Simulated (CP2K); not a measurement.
# C2H5AlN2 (SMILES C#[C][Al]([NH2])[NH2]) at GFN1-xTB

Aim: the vertical ionisation energy of C2H5AlN2 at GFN1-xTB, from 2 runs. 

The results are computed with CP2K 2026.2.

4 further runs of the same task are left out: 2 that didn't finish, 2 set aside as unsound or not needed.

**1. The structure to begin with**

The species is C2H5AlN2 (10 atoms), meant as a singlet with charge 0. As SMILES, `C#[C][Al]([NH2])[NH2]`. The shape is that of a PBE0-D4/def2-TZVP optimisation.

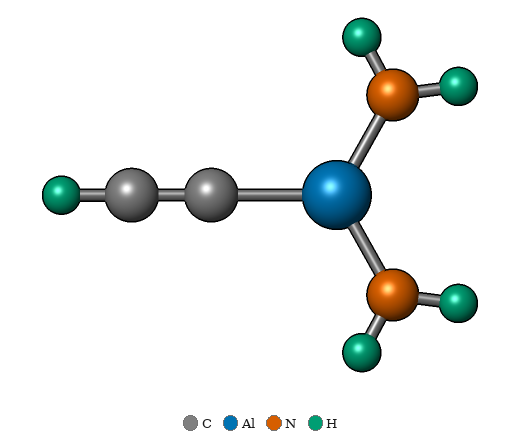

Viewed from a chosen angle; carbon grey, aluminium blue, nitrogen orange, hydrogen teal.

**2. A single-point energy at GFN1-xTB**

File molecule.inp:

```
&GLOBAL
   PROJECT_NAME molecule
   RUN_TYPE ENERGY
   PRINT_LEVEL MEDIUM
&END GLOBAL

&FORCE_EVAL
   METHOD QS
   &DFT
      CHARGE 0
      MULTIPLICITY 1
      &QS
         METHOD XTB
         EPS_DEFAULT 1.0E-10
         &XTB
            GFN_TYPE 1
            CHECK_ATOMIC_CHARGES F
         &END XTB
      &END QS
      &POISSON
         PERIODIC NONE
         POISSON_SOLVER ANALYTIC
      &END POISSON
      &SCF
         SCF_GUESS ATOMIC
         EPS_SCF 1.0E-06
         MAX_SCF 50
         &OT ON
            MINIMIZER DIIS
            PRECONDITIONER FULL_ALL
         &END OT
         &OUTER_SCF
            EPS_SCF 1.0E-06
            MAX_SCF 5
         &END OUTER_SCF
      &END SCF
      &PRINT
         &MOMENTS
            PERIODIC F
            REFERENCE COM
            MAX_MOMENT 1
         &END MOMENTS
         &MO_CUBES
            NLUMO 3
            NHOMO -1
            WRITE_CUBE F
         &END MO_CUBES
         &HIRSHFELD OFF
         &END HIRSHFELD
      &END PRINT
   &END DFT
   &SUBSYS
      &CELL
         ABC [angstrom] 17.9 16.3 14
         PERIODIC NONE
      &END CELL
      &COORD
         C     -2.368100     1.221100     0.873300
         C     -1.345900     0.693600     0.497800
         Al     0.265700    -0.138000    -0.094200
         N      0.247600    -1.861100    -0.467000
         N      1.722400     0.842900    -0.249900
         H     -3.269100     1.686000     1.204200
         H      1.027400    -2.410800    -0.785900
         H     -0.574800    -2.435200    -0.383700
         H      1.750000     1.827100    -0.041300
         H      2.627700     0.523400    -0.550300
      &END COORD
      &TOPOLOGY
         &CENTER_COORDINATES
         &END CENTER_COORDINATES
      &END TOPOLOGY
   &END SUBSYS
&END FORCE_EVAL
```

Started as:

```console
$ OMP_NUM_THREADS=1 cp2k.psmp molecule.inp > molecule.out
```

The program printed (excerpt; [...] marks lines left out):

```text
CP2K| version string:                                       CP2K version 2026.2
[...]
 GLOBAL| Method name                                                        CP2K
[...]
 GLOBAL| Run type                                                         ENERGY
[...]
                             - Atoms:                                         10
[...]
                             - Spherical basis functions:                     35
[...]
 Number of electrons:                                                         26
[...]
     1 OT DIIS     0.15E+00    0.0     0.09017582       -14.4540124441 -1.45E+01
[...]
    12 OT DIIS     0.15E+00    0.0     0.00000084       -14.5698966644 -5.25E-10
  *** SCF run converged in    12 steps ***
[...]
 TB_DIPOLE| Moment [Debye]          0.60906324      -0.31428046      -0.22411215
 TB_DIPOLE| Derivative [a.u.]       0.00000000       0.00000000       0.00000000
[...]
 ENERGY| Total FORCE_EVAL ( QS ) energy [hartree]            -14.569896664352749
[...]
```

Wall time 1.5 s (1 thread of AMD EPYC 7R43 (Zen 3), shared host); peak memory 0.19 GiB.

**3. The doublet cation at the same level**

File calc.inp:

```
&GLOBAL
  PROJECT_NAME calc
  RUN_TYPE ENERGY
  PRINT_LEVEL MEDIUM
&END

&FORCE_EVAL
  METHOD Quickstep
  &DFT
    CHARGE 1
    MULTIPLICITY 2
    UKS T
    &QS
      METHOD XTB
      EPS_DEFAULT 1.0E-10
      &XTB
        GFN_TYPE 1
        CHECK_ATOMIC_CHARGES F
      &END
    &END
    &POISSON
      PERIODIC NONE
      POISSON_SOLVER ANALYTIC
    &END
    &SCF
      SCF_GUESS ATOMIC
      EPS_SCF 1.0E-06
      MAX_SCF 40
      &OT ON
        MINIMIZER CG
        PRECONDITIONER FULL_SINGLE_INVERSE
      &END
      &OUTER_SCF
        EPS_SCF 1.0E-06
        MAX_SCF 10
      &END
    &END
    &PRINT
      &MOMENTS
        PERIODIC F
        REFERENCE COM
        MAX_MOMENT 1
      &END
      &MO_CUBES
        NLUMO 3
        NHOMO -1
        WRITE_CUBE F
      &END
      &HIRSHFELD OFF
      &END
    &END
  &END
  &SUBSYS
    &CELL
      ABC [angstrom] 17.9 16.3 14
      PERIODIC NONE
    &END
    &COORD
      C     -2.368100     1.221100     0.873300
      C     -1.345900     0.693600     0.497800
      Al     0.265700    -0.138000    -0.094200
      N      0.247600    -1.861100    -0.467000
      N      1.722400     0.842900    -0.249900
      H     -3.269100     1.686000     1.204200
      H      1.027400    -2.410800    -0.785900
      H     -0.574800    -2.435200    -0.383700
      H      1.750000     1.827100    -0.041300
      H      2.627700     0.523400    -0.550300
    &END
    &TOPOLOGY
      &CENTER_COORDINATES
      &END
    &END
  &END
&END
```

Started as:

```console
$ OMP_NUM_THREADS=1 cp2k.psmp -i calc.inp > calc.out 2>&1
```

The program printed (excerpt; [...] marks lines left out):

```text
CP2K| version string:                                       CP2K version 2026.2
[...]
 GLOBAL| Method name                                                        CP2K
[...]
 GLOBAL| Run type                                                         ENERGY
[...]
                             - Atoms:                                         10
[...]
                             - Spherical basis functions:                     35
[...]
 Number of electrons:                                                         13
[...]
     1 OT CG       0.80E-01    0.0     0.04618452       -13.8135469853 -1.38E+01
[...]
    16 OT CG       0.28E+00    0.0     0.00000067       -14.0639743861 -1.53E-10
  *** SCF run converged in    16 steps ***
[...]
 TB_DIPOLE| Moment [Debye]          2.21997745      -1.14529834      -0.81597674
 TB_DIPOLE| Derivative [a.u.]       0.00000000       0.00000000       0.00000000
[...]
 ENERGY| Total FORCE_EVAL ( QS ) energy [hartree]            -14.063974386096811
[...]
```

It took 3.3 s on 1 thread of AMD EPYC 7R43 (Zen 3), shared host; peak memory 0.19 GiB.

**4. Results**

At GFN1-xTB:

```
                                                   quantity         value
                             singlet C2H5AlN2: total energy  -14.56990 Eh
singlet C2H5AlN2: dipole moment (from atomic charges alone)        0.72 D
                              singlet C2H5AlN2: HOMO energy     -10.41 eV
                        singlet C2H5AlN2: dispersion energy  -7.54 kJ/mol
                               doublet cation: total energy  -14.06397 Eh
         doublet cation: HOMO energy (highest over α and β)     -17.08 eV
                          doublet cation: dispersion energy  -7.54 kJ/mol
         vertical ionisation energy (to the doublet cation)     13.767 eV
```

In words: The vertical ionisation energy comes to 13.77 eV (1328 kJ/mol). xTB total energies overstate such differences by several eV unless an empirical shift is taken off; none is applied here. The dipole (singlet C2H5AlN2) comes from point charges on the atoms alone, without atomic dipoles, so it is partial.
